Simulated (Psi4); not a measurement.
## Single-point calculation of CH4AlClS

- system: CH4AlClS, SMILES [CH3][Al]([SH])[Cl]
- method: B3LYP/def2-SVP, RKS (Psi4 1.11)

The geometry comes from this level: PBE0-D4/def2-TZVP.

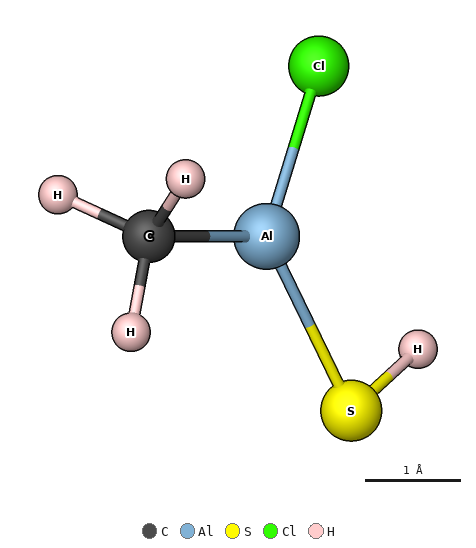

Fig. 1: The structure as given in the input (ball-and-stick view, seen at a tilt). Sticks mark near contacts. Bond lengths as drawn: Al–C 1.93 Å, Al–Cl 2.10 Å, Al–S 2.18 Å, C–H 1.09 Å and H–S 1.34 Å.

**Input file (calc.py)**
```python
import psi4

psi4.set_memory('1600 MB')
psi4.set_num_threads(1)
psi4.core.set_output_file('run.log', False)

molecule = psi4.geometry("""
0 1
C     -0.334100     1.323200    -0.264000
Al     0.071000    -0.559300    -0.098400
S      0.975200    -1.393500     1.697300
Cl    -0.348800    -1.896500    -1.664600
H     -1.400800     1.472800    -0.453600
H     -0.065100     1.877700     0.637700
H      0.205500     1.760200    -1.109000
H      0.989200    -2.641800     1.198900
symmetry c1
""")

psi4.set_options(dict(basis='def2-SVP', scf_type='df', basis_guess=True))

energy_value, wavefunction = psi4.energy('B3LYP', return_wfn=True)
print(f'total energy {energy_value:.8f} hartree = {energy_value * 27.211386:.5f} eV')
```

Launch command:
```bash
python calc.py
```

**Output**
```
//>>>>>>>>>>>>>>>>>>>>>>>>>>>>>>>>>>>//
  //    Guess SCF, def2-sv_p_ Basis    //
  //<<<<<<<<<<<<<<<<<<<<<<<<<<<<<<<<<<<//

   => Loading Basis Set <=

    Name: DEF2-SV_P_
    Role: ORBITAL
    Keyword: BASIS

         ---------------------------------------------------------
                           SCF Castup computation
         ---------------------------------------------------------
                                   SCF
                              RKS Reference
                        1 Threads,   1525 MiB Core
         ---------------------------------------------------------

  ==> Geometry <==

    Molecular point group: c1
    Full point group: C1

    Geometry (in Angstrom), charge = 0, multiplicity = 1:

       Center              X                  Y                   Z               Mass
    ------------   -----------------  -----------------  -----------------  -----------------
         C           -0.485210746014     2.301753740312    -0.177692857019    12.000000000000
         AL          -0.080110746014     0.419253740312    -0.012092857019    26.981538530000
         S            0.824089253986    -0.414946259688     1.783607142981    31.972071174400
         CL          -0.499910746014    -0.917946259688    -1.578292857019    34.968852682000
         H           -1.551910746014     2.451353740312    -0.367292857019     1.007825032230
         H           -0.216210746014     2.856253740312     0.724007142981     1.007825032230
         H            0.054389253986     2.738753740312    -1.022692857019     1.007825032230
         H            0.838089253986    -1.663246259688     1.285207142981     1.007825032230

  Running in c1 symmetry.

  Rotational constants: A =      0.12812  B =      0.07423  C =      0.04741 [cm^-1]
  Rotational constants: A =   3840.79465  B =   2225.23496  C =   1421.28877 [MHz]
  Nuclear repulsion =  240.137658203075887

  Charge       = 0
  Multiplicity = 1
  Electrons    = 56
  Nalpha       = 28
  Nbeta        = 28

  ==> Algorithm <==

  SCF Algorithm Type is DF.
  DIIS enabled.
  MOM disabled.
  Fractional occupation disabled.
  Guess Type is SAD.
  Energy threshold   = 1.00e-06
  Density threshold  = 1.00e-06
  Integral threshold = 1.00e-12

  ==> Primary Basis <==

  Basis Set: DEF2-SV_P_
    Blend: DEF2-SV_P_
    Number of shells: 38
    Number of basis functions: 76
    Number of Cartesian functions: 80
    Spherical Harmonics?: true
    Max angular momentum: 2

  ==> DFT Potential <==

   => LibXC <=

    Version 7.1.2

   => Composite Functional: B3LYP <=

    B3LYP Hyb-GGA Exchange-Correlation Functional

    Deriv               =              1
    GGA                 =           TRUE
    Meta                =          FALSE

    Exchange Hybrid     =           TRUE
    MP2 Hybrid          =          FALSE

   => Exchange Functionals <=

    0.0800   Slater exchange
    0.7200         Becke 88

   => Exact (HF) Exchange <=

    0.2000               HF

   => Correlation Functionals <=

    0.1900   Vosko, Wilk & Nusair (VWN5_RPA)
    0.8100   Lee, Yang & Parr

   => LibXC Density Thresholds  <==

    XC_HYB_GGA_XC_B3LYP:  1.00E-15

   => Molecular Quadrature <=

    Radial Scheme          =       TREUTLER
    Pruning Scheme         =           NONE
    Nuclear Scheme         =       TREUTLER

    Blocking Scheme        =         OCTREE
    BS radius alpha        =              1
    Pruning alpha          =              1
    Radial Points          =             75
    Spherical Points       =            302
    Total Points           =         172543
    Total Blocks           =           1360
    Max Points             =            256
    Max Functions          =             73
    Weights Tolerance      =       1.00E-15

   => Loading Basis Set <=

    Name: (DEF2-SV_P_ AUX)
    Role: JKFIT
    Keyword: DF_BASIS_SCF

  ==> Integral Setup <==

  DFHelper Memory: AOs need 0.026 GiB; user supplied 0.842 GiB.
  SCF_SUBTYPE=INCORE selected. In-core MEM_DF algorithm will be used.
  Using in-core AOs.

  ==> MemDFJK: Density-Fitted J/K Matrices <==

    J tasked:                   Yes
    K tasked:                   Yes
    wK tasked:                   No
    Memory [MiB]:               862
    Algorithm:                 Core
    Schwarz Cutoff:           1E-12
    Mask sparsity (%):       2.4584
    Fitting Condition:        1E-10

   => Auxiliary Basis Set <=

  Basis Set: (DEF2-SV_P_ AUX)
    Blend: DEF2-UNIVERSAL-JKFIT
    Number of shells: 163
    Number of basis functions: 531
    Number of Cartesian functions: 634
    Spherical Harmonics?: true
    Max angular momentum: 4

  Cached 100.0% of DFT collocation blocks in 0.276 [GiB].

  Minimum eigenvalue in the overlap matrix is 1.4174064199E-02.
  Reciprocal condition number of the overlap matrix is 2.7365475938E-03.
    Using symmetric orthogonalization.

  ==> Pre-Iterations <==

  SCF Guess: Superposition of Atomic Densities via on-the-fly atomic UHF (no occupation information).

   -------------------------
    Irrep   Nso     Nmo
   -------------------------
     A         76      76
   -------------------------
    Total      76      76
   -------------------------

  ==> Iterations <==

                           Total Energy        Delta E     RMS |[F,P]|

   @DF-RKS iter SAD: -1140.65293851465412   -1.14065e+03   0.00000e+00
   @DF-RKS iter   1: -1140.80548213638963   -1.52544e-01   1.01899e-02 DIIS/ADIIS
   @DF-RKS iter   2: -1140.65374623957587    1.51736e-01   1.12673e-02 DIIS/ADIIS
   @DF-RKS iter   3: -1141.12069366082846   -4.66947e-01   1.18954e-03 DIIS/ADIIS
   @DF-RKS iter   4: -1141.12521452384112   -4.52086e-03   3.98874e-04 DIIS/ADIIS
   @DF-RKS iter   5: -1141.12567292981998   -4.58406e-04   1.01526e-04 DIIS/ADIIS
   @DF-RKS iter   6: -1141.12571255703597   -3.96272e-05   1.60758e-05 DIIS
   @DF-RKS iter   7: -1141.12571360033849   -1.04330e-06   3.22988e-06 DIIS
   @DF-RKS iter   8: -1141.12571363998154   -3.96431e-08   6.28715e-07 DIIS
  Energy and wave function converged.

  ==> Post-Iterations <==

   Electrons on quadrature grid:
      Ntotal   =   55.9999908297 ; deviation = -9.170e-06

    Orbital Energies [Eh]
    ---------------------

    Doubly Occupied:

       1A   -101.486726     2A    -88.834566     3A    -56.064333
       4A    -10.166794     5A     -9.442199     6A     -7.933290
       7A     -7.207156     8A     -7.203376     9A     -7.202846
      10A     -5.901579    11A     -5.897134    12A     -5.894081
      13A     -4.166276    14A     -2.725219    15A     -2.721381
      16A     -2.718269    17A     -0.805480    18A     -0.725283
      19A     -0.686999    20A     -0.431406    21A     -0.416677
      22A     -0.410917    23A     -0.399633    24A     -0.336899
      25A     -0.331364    26A     -0.330251    27A     -0.296093
      28A     -0.272281

    Virtual:

      29A     -0.026554    30A     -0.010433    31A      0.019400
      32A      0.068056    33A      0.084248    34A      0.121417
      35A      0.122878    36A      0.139330    37A      0.153322
      38A      0.277810    39A      0.304186    40A      0.332094
      41A      0.355161    42A      0.368957    43A      0.371520
      44A      0.444575    45A      0.476597    46A      0.487074
      47A      0.536039    48A      0.559686    49A      0.576234
      50A      0.642673    51A      0.663717    52A      0.664849
      53A      0.692250    54A      0.697708    55A      0.705778
      56A      0.717333    57A      0.758554    58A      0.761698
      59A      0.780021    60A      0.801672    61A      0.817683
      62A      0.831532    63A      0.863404    64A      0.866445
      65A      0.912420    66A      0.978581    67A      0.982499
      68A      1.012681    69A      1.139028    70A      1.156977
      71A      1.332523    72A      1.730201    73A      1.755286
      74A      2.109404    75A      2.149059    76A      2.168310

    Final Occupation by Irrep:
              A
    DOCC [    28 ]
    NA   [    28 ]
    NB   [    28 ]

  @DF-RKS Final Energy: -1141.12571363998154

   => Energetics <=

    Nuclear Repulsion Energy =            240.1376582030758868
    One-Electron Energy =               -2054.8259261721086659
    Two-Electron Energy =                 737.7226799578307919
    DFT Exchange-Correlation Energy =     -64.1601256287795820
    Empirical Dispersion Energy =           0.0000000000000000
    VV10 Nonlocal Energy =                  0.0000000000000000
    Total Energy =                      -1141.1257136399813135

Computation Completed

  //>>>>>>>>>>>>>>>>>>>>>>>>>>>>>>>>>>>//
  //               B3LYP               //
  //<<<<<<<<<<<<<<<<<<<<<<<<<<<<<<<<<<<//

   => Loading Basis Set <=

    Name: DEF2-SVP
    Role: ORBITAL
    Keyword: BASIS

         ---------------------------------------------------------
                                   SCF
                              RKS Reference
                        1 Threads,   1525 MiB Core
         ---------------------------------------------------------

  ==> Geometry <==

    Molecular point group: c1
    Full point group: C1

    Geometry (in Angstrom), charge = 0, multiplicity = 1:

       Center              X                  Y                   Z               Mass
    ------------   -----------------  -----------------  -----------------  -----------------
         C           -0.485210746014     2.301753740312    -0.177692857019    12.000000000000
         AL          -0.080110746014     0.419253740312    -0.012092857019    26.981538530000
         S            0.824089253986    -0.414946259688     1.783607142981    31.972071174400
         CL          -0.499910746014    -0.917946259688    -1.578292857019    34.968852682000
         H           -1.551910746014     2.451353740312    -0.367292857019     1.007825032230
         H           -0.216210746014     2.856253740312     0.724007142981     1.007825032230
         H            0.054389253986     2.738753740312    -1.022692857019     1.007825032230
         H            0.838089253986    -1.663246259688     1.285207142981     1.007825032230

  Running in c1 symmetry.

  Rotational constants: A =      0.12812  B =      0.07423  C =      0.04741 [cm^-1]
  Rotational constants: A =   3840.79465  B =   2225.23496  C =   1421.28877 [MHz]
  Nuclear repulsion =  240.137658203075887

  Charge       = 0
  Multiplicity = 1
  Electrons    = 56
  Nalpha       = 28
  Nbeta        = 28

  ==> Algorithm <==

  SCF Algorithm Type is DF.
  DIIS enabled.
  MOM disabled.
  Fractional occupation disabled.
  Guess Type is SAD.
  Energy threshold   = 1.00e-06
  Density threshold  = 1.00e-06
  Integral threshold = 1.00e-12

  ==> Primary Basis <==

  Basis Set: DEF2-SVP
    Blend: DEF2-SVP
    Number of shells: 42
    Number of basis functions: 88
    Number of Cartesian functions: 92
    Spherical Harmonics?: true
    Max angular momentum: 2

  ==> DFT Potential <==

   => LibXC <=

    Version 7.1.2

   => Composite Functional: B3LYP <=

    B3LYP Hyb-GGA Exchange-Correlation Functional

    Deriv               =              1
    GGA                 =           TRUE
    Meta                =          FALSE

    Exchange Hybrid     =           TRUE
    MP2 Hybrid          =          FALSE

   => Exchange Functionals <=

    0.0800   Slater exchange
    0.7200         Becke 88

   => Exact (HF) Exchange <=

    0.2000               HF

   => Correlation Functionals <=

    0.1900   Vosko, Wilk & Nusair (VWN5_RPA)
    0.8100   Lee, Yang & Parr

   => LibXC Density Thresholds  <==

    XC_HYB_GGA_XC_B3LYP:  1.00E-15

   => Molecular Quadrature <=

    Radial Scheme          =       TREUTLER
    Pruning Scheme         =           NONE
    Nuclear Scheme         =       TREUTLER

    Blocking Scheme        =         OCTREE
    BS radius alpha        =              1
    Pruning alpha          =              1
    Radial Points          =             75
    Spherical Points       =            302
    Total Points           =         172544
    Total Blocks           =           1360
    Max Points             =            256
    Max Functions          =             85
    Weights Tolerance      =       1.00E-15

   => Loading Basis Set <=

    Name: (DEF2-SVP AUX)
    Role: JKFIT
    Keyword: DF_BASIS_SCF

  Computing basis projection from DEF2-SV_P_ to DEF2-SVP

  ==> Integral Setup <==

  DFHelper Memory: AOs need 0.033 GiB; user supplied 0.808 GiB.
  SCF_SUBTYPE=INCORE selected. In-core MEM_DF algorithm will be used.
  Using in-core AOs.

  ==> MemDFJK: Density-Fitted J/K Matrices <==

    J tasked:                   Yes
    K tasked:                   Yes
    wK tasked:                   No
    Memory [MiB]:               827
    Algorithm:                 Core
    Schwarz Cutoff:           1E-12
    Mask sparsity (%):       4.4938
    Fitting Condition:        1E-10

   => Auxiliary Basis Set <=

  Basis Set: (DEF2-SVP AUX)
    Blend: DEF2-UNIVERSAL-JKFIT
    Number of shells: 163
    Number of basis functions: 531
    Number of Cartesian functions: 634
    Spherical Harmonics?: true
    Max angular momentum: 4

  Cached 100.0% of DFT collocation blocks in 0.310 [GiB].

  Minimum eigenvalue in the overlap matrix is 1.3905996696E-02.
  Reciprocal condition number of the overlap matrix is 2.6365066307E-03.
    Using symmetric orthogonalization.

  ==> Pre-Iterations <==

  SCF Guess: Orbitals guess was supplied from a previous computation.

   -------------------------
    Irrep   Nso     Nmo
   -------------------------
     A         88      88
   -------------------------
    Total      88      88
   -------------------------

  ==> Iterations <==

                           Total Energy        Delta E     RMS |[F,P]|

   @DF-RKS iter   0: -1141.12571364082760   -1.14113e+03   2.49898e-03
   @DF-RKS iter   1: -1141.13954017435708   -1.38265e-02   1.20771e-04 DIIS/ADIIS
   @DF-RKS iter   2: -1141.13959011865154   -4.99443e-05   7.57439e-05 DIIS
   @DF-RKS iter   3: -1141.13961994089073   -2.98222e-05   1.67705e-05 DIIS
   @DF-RKS iter   4: -1141.13962130505956   -1.36417e-06   4.94363e-06 DIIS
   @DF-RKS iter   5: -1141.13962141494244   -1.09883e-07   1.24654e-06 DIIS
   @DF-RKS iter   6: -1141.13962142178866   -6.84622e-09   2.72182e-07 DIIS
  Energy and wave function converged.

  ==> Post-Iterations <==

   Electrons on quadrature grid:
      Ntotal   =   55.9999905255 ; deviation = -9.474e-06

    Orbital Energies [Eh]
    ---------------------

    Doubly Occupied:

       1A   -101.486318     2A    -88.836838     3A    -56.063472
       4A    -10.174841     5A     -9.441771     6A     -7.933462
       7A     -7.206729     8A     -7.202951     9A     -7.202418
      10A     -5.901606    11A     -5.897621    12A     -5.894618
      13A     -4.165503    14A     -2.724461    15A     -2.720612
      16A     -2.717465    17A     -0.805030    18A     -0.723086
      19A     -0.686255    20A     -0.429665    21A     -0.415141
      22A     -0.408824    23A     -0.397952    24A     -0.336521
      25A     -0.330842    26A     -0.329833    27A     -0.295729
      28A     -0.272009

    Virtual:

      29A     -0.026291    30A     -0.010304    31A      0.020993
      32A      0.068101    33A      0.084236    34A      0.121783
      35A      0.122872    36A      0.139211    37A      0.153288
      38A      0.277508    39A      0.303852    40A      0.330615
      41A      0.355026    42A      0.370388    43A      0.370608
      44A      0.442824    45A      0.475034    46A      0.485174
      47A      0.531250    48A      0.550478    49A      0.559353
      50A      0.627882    51A      0.632009    52A      0.657047
      53A      0.666695    54A      0.672633    55A      0.678440
      56A      0.710713    57A      0.749765    58A      0.757304
      59A      0.780367    60A      0.792126    61A      0.814714
      62A      0.819230    63A      0.858147    64A      0.863494
      65A      0.904573    66A      0.958150    67A      0.978339
      68A      1.008377    69A      1.136430    70A      1.148072
      71A      1.234807    72A      1.281885    73A      1.334879
      74A      1.528043    75A      1.554725    76A      1.609003
      77A      1.746531    78A      1.759022    79A      1.842831
      80A      1.939786    81A      1.964085    82A      2.194411
      83A      2.241762    84A      2.418363    85A      2.435845
      86A      2.679595    87A      2.910338    88A      2.911834

    Final Occupation by Irrep:
              A
    DOCC [    28 ]
    NA   [    28 ]
    NB   [    28 ]

  @DF-RKS Final Energy: -1141.13962142178866

   => Energetics <=

    Nuclear Repulsion Energy =            240.1376582030758868
    One-Electron Energy =               -2054.8669793868039051
    Two-Electron Energy =                 737.7507862043471505
    DFT Exchange-Correlation Energy =     -64.1610864424079210
    Empirical Dispersion Energy =           0.0000000000000000
    VV10 Nonlocal Energy =                  0.0000000000000000
    Total Energy =                      -1141.1396214217886609

Computation Completed

Properties will be evaluated at   0.000000,   0.000000,   0.000000 [a0]

Properties computed using the SCF density matrix

 Multipole Moments:

 ------------------------------------------------------------------------------------
     Multipole            Electronic (a.u.)      Nuclear  (a.u.)        Total (a.u.)
 ------------------------------------------------------------------------------------

 L = 1.  Multiply by 2.5417464519 to convert [e a0] to [Debye]
 Dipole X            :          0.2079224           -0.2672106           -0.0592883
 Dipole Y            :         -6.0798884            6.4245198            0.3446314
 Dipole Z            :         -2.0790694            2.0836120            0.0045426
 Magnitude           :                                                    0.3497235

 ------------------------------------------------------------------------------------

	total time  =          7 seconds =       0.12 minutes
```

**Standard output**
```
total energy -1141.13962142 hartree = -31051.99072 eV
```

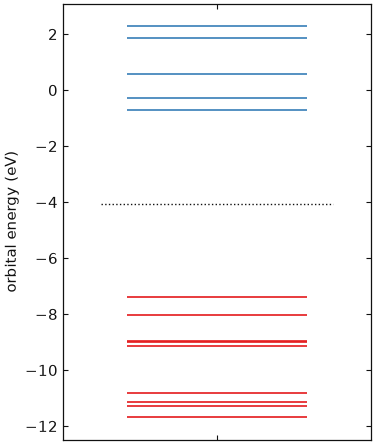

Fig. 2: Orbital energies near the frontier; the dotted line parts filled from empty levels, and levels within 0.02 eV of each other stand side by side. Highest filled −7.40 eV, lowest empty −0.72 eV, 6.68 eV apart.

**Results in brief**

| quantity | value |
| --- | --- |
| outcome | converged |
| total energy | −1141.139621 hartree |
| basis functions | 88 |
| HOMO | −7.40 eV |
| LUMO | −0.72 eV |
| dipole moment | 0.89 D |
| hardware | 1 thread of Intel Xeon @ 2.90GHz (Ice Lake), 16 GiB of memory available, shared host |
| wall time | 7.8 s |
| peak memory | 0.58 GiB |
